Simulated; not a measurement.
# CH$_{7}$BOSi$_{2}$ (SMILES OB1[SiH2]C1[SiH3]): what the fields show

Input

```
crystal:
  periodic: [false, false, false]
  atoms:
    - {symbol: O, position_ang: [-1.757354, 1.631335, 0.763043]}
    - {symbol: B, position_ang: [-1.042326, 0.517625, 0.553728]}
    - {symbol: Si, position_ang: [-0.728580, -1.401794, 0.439313]}
    - {symbol: C, position_ang: [0.436581, 0.115028, 0.597933]}
    - {symbol: Si, position_ang: [1.365079, 0.381011, -0.992535]}
    - {symbol: H, position_ang: [-2.705621, 1.489783, 0.698493]}
    - {symbol: H, position_ang: [-0.868180, -2.258767, 1.643481]}
    - {symbol: H, position_ang: [-0.534493, -2.208518, -0.790426]}
    - {symbol: H, position_ang: [1.070692, 0.329750, 1.459578]}
    - {symbol: H, position_ang: [1.861708, 1.778776, -1.110830]}
    - {symbol: H, position_ang: [0.454510, 0.115599, -2.140698]}
    - {symbol: H, position_ang: [2.524883, -0.545027, -1.087178]}
basis:
  gaussian: {orbitals: def2-TZVPP}
hamiltonian: {xc: pbe0, dispersion: d4}
output: {orbitals: {seedname: orbitals}}
```

Launched as:

```sh
dft run in.yaml --threads 4 --pin off --events-out ev --progress --plain --max-ram 10444MiB
```

Geometry: PBE0-D4/def2-TZVP.

Level of theory: RKS PBE0-D4/def2-TZVPP.

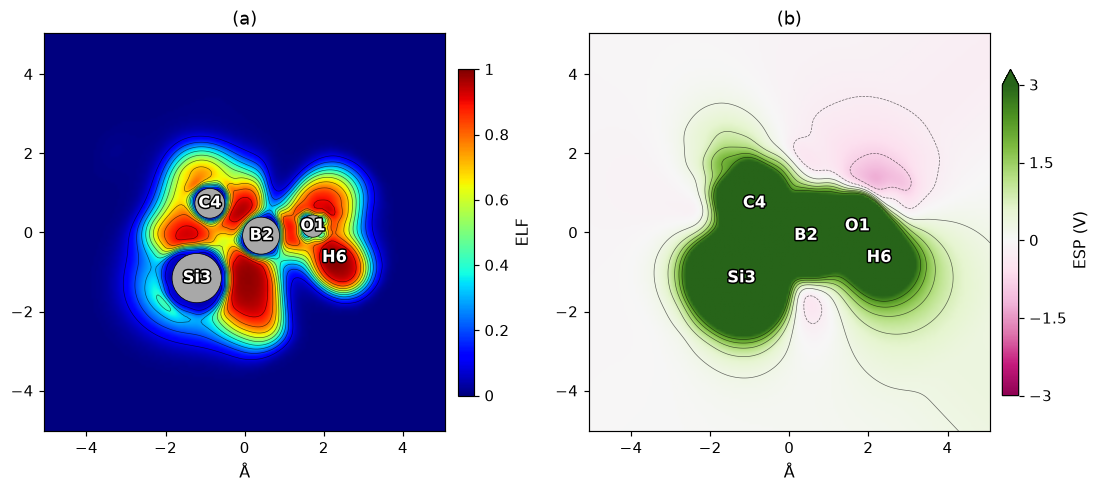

Figure 1. (a) ELF; (b) electrostatic potential on the plane of atoms B2, Si3 and C4. Grey discs cover the atomic cores in the ELF map.

Interpret the plot.

- Atoms in the plane: O, B, Si, C and H.
- B–O (1.34 Å): the ELF peaks at about 0.90 between the atoms (a polar covalent bond).
- C–B (1.53 Å): the ELF peaks at about 0.95 between the atoms: a covalent bond.
- Si–B (1.95 Å): the ELF peaks at about 0.85 between the atoms, as expected for a shared electron pair.
- O–H (0.96 Å): the ELF climbs to about 1 towards the hydrogen, as it does in any bond to H; an ordinary covalent bond to hydrogen.
- C–Si (1.92 Å): the ELF peaks at about 0.85 between the atoms, as expected for localised, covalent bonding.
- The ELF also peaks beside O1, away from the bonds: lone-pair regions.
- In this plane, outside the dense part of the molecule, the potential is most negative (−1.3 V) near O1.

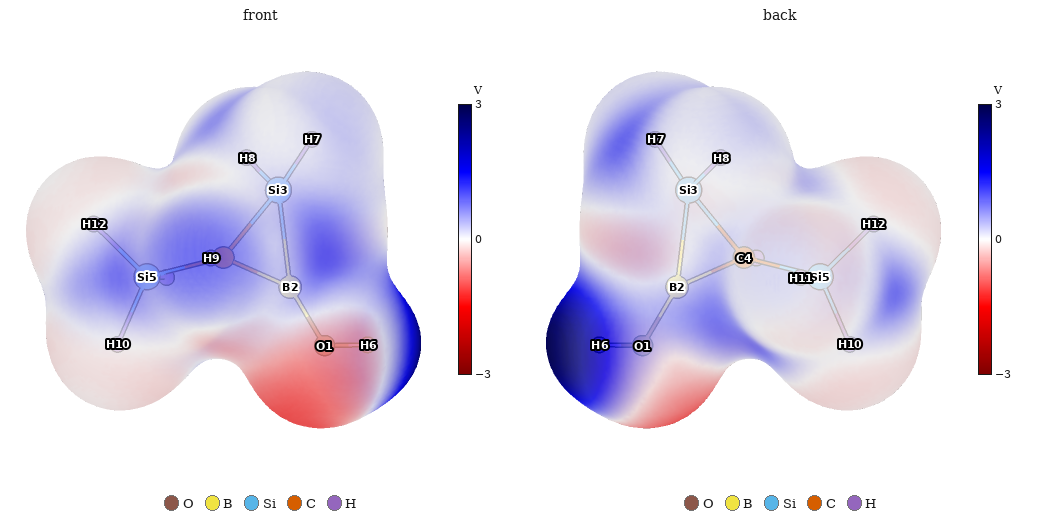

Figure 2. The molecular electrostatic potential painted on the density surface at 0.002 e/bohr³, seen from the front and from behind; the colour scale runs from red (negative) to blue (positive).

Describe the electrostatic potential map.

The most negative region (about −1.0 V) lies over O1, the most positive (about +2.9 V) over H6. O1 is a likely acceptor of a hydrogen bond.

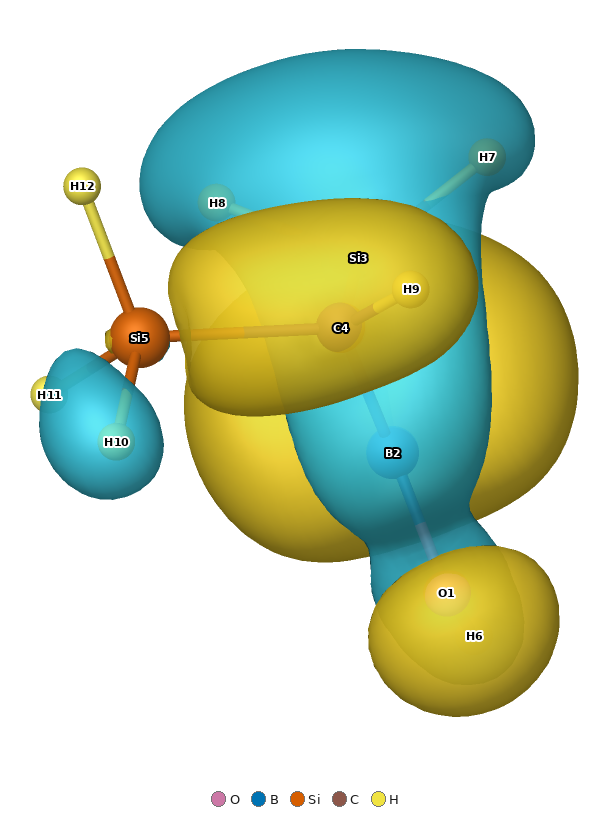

Figure 3. The HOMO at ±0.06 Å⁻³ᐟ² (yellow and cyan are the two phases), seen at an oblique angle.

Describe this orbital and give its energy.

Its weight (Hirshfeld) is mainly on Si3 (about 40 %), B2 (about 25 %), C4 (about 15 %) and O1 (about 5 %). Its energy is −6.60 eV.

A run of the PBE0-D4/def2-TZVPP single point behind this (12 atoms in its input) took 3.9 s on 4 threads of Arm Neoverse V1. The host was shared, so the time is rough. The program was a development build.
